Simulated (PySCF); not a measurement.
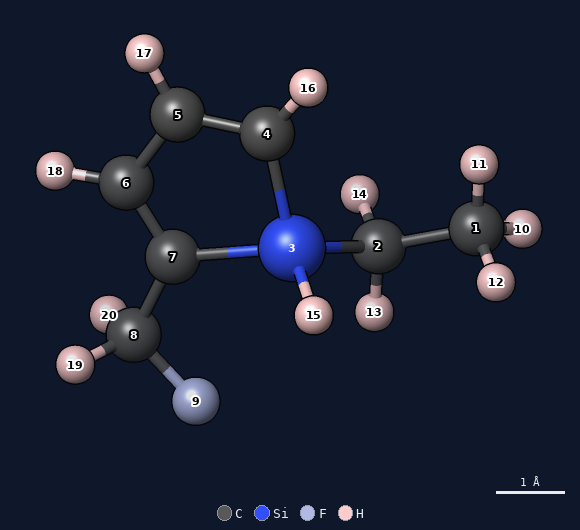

This is the input geometry for a relaxation of C$_{7}$H$_{11}$FSi. Style: ball-and-stick. Shown from a free direction.

The start comes from GFN2-xTB. Its atoms were then displaced at random by about 0.01 Å.

Method: PBE0-D3(BJ)/def2-SVP geometry optimisation, gas phase (PySCF).

```xyz
20

C     2.9732    0.2280    0.4786
C     1.5057    0.7292    0.5855
Si    0.3256   -0.2081   -0.5934
C    -0.0435   -1.9649   -0.0570
C    -1.3877   -2.0513    0.2108
C    -2.1622   -0.8195    0.0619
C    -1.4680    0.2539   -0.3386
C    -2.0569    1.6038   -0.5676
F    -1.1224    2.4894   -1.0010
H     3.5959    0.8041    1.1646
H     3.0183   -0.8068    0.7264
H     3.3296    0.3963   -0.5309
H     1.4402    1.8075    0.3432
H     1.1574    0.6264    1.6268
H     0.7441   -0.1166   -1.9909
H     0.5762   -2.8049    0.0363
H    -1.8824   -2.9348    0.5464
H    -3.2290   -0.8236    0.2780
H    -2.8677    1.5703   -1.3180
H    -2.4974    2.0369    0.3691
```

> Where does the relaxation end?

The largest move after the best rigid fit is that of F9, 0.60 Å. Largest moves by element: F 0.60 Å, H 0.54 Å, C 0.05 Å, Si 0.04 Å. Among the contacts that change: C4–H16 1.048 → 1.092 Å, C1–H11 1.065 → 1.102 Å, Si3–H15 1.462 → 1.498 Å, C2–Si3 1.913 → 1.882 Å. Among the angles between lasting bonds that change: H11–C1–H12 110.7° → 107.2°, Si3–C7–C6 109.9° → 106.9°, H10–C1–H11 110.0° → 107.2°. Among other motions, torsion angles change about C7–C8 by about 30°. The energy falls by 4.87 kcal/mol in 13 geometry steps.

Final geometry:

```xyz
20

C     2.9598    0.2350    0.4313
C     1.5160    0.7151    0.5459
Si    0.3065   -0.2137   -0.5564
C    -0.0534   -1.9804   -0.0386
C    -1.3696   -2.0447    0.2582
C    -2.1588   -0.8034    0.1092
C    -1.4963    0.2924   -0.3202
C    -2.0860    1.6310   -0.5759
F    -1.1316    2.6159   -0.4196
H     3.6375    0.8297    1.0639
H     3.0638   -0.8173    0.7412
H     3.3318    0.3079   -0.6033
H     1.4265    1.7824    0.2820
H     1.1520    0.6287    1.5836
H     0.7320   -0.1014   -1.9884
H     0.6058   -2.8447    0.0661
H    -1.8664   -2.9563    0.6102
H    -3.2300   -0.8089    0.3475
H    -2.4640    1.6988   -1.6131
H    -2.9266    1.8494    0.1063
```

After the run, drawn alike:

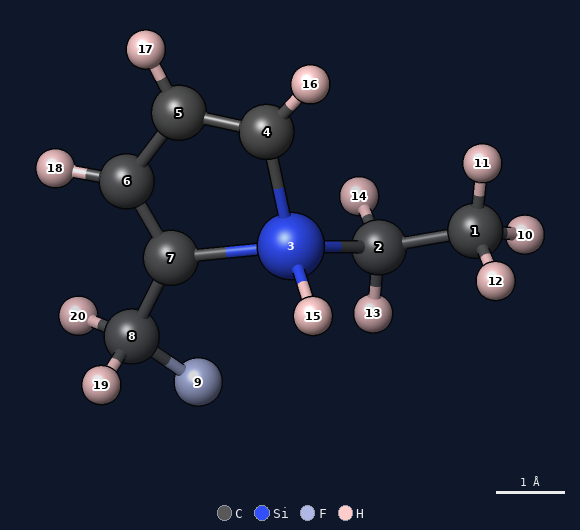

The PBE0-D3(BJ)/def2-SVP geometry optimisation behind this (20 atoms in its input) needed 7.1 min of wall time on one thread of Arm Neoverse N1, with a peak memory of 0.78 GiB. The host was shared with other jobs.
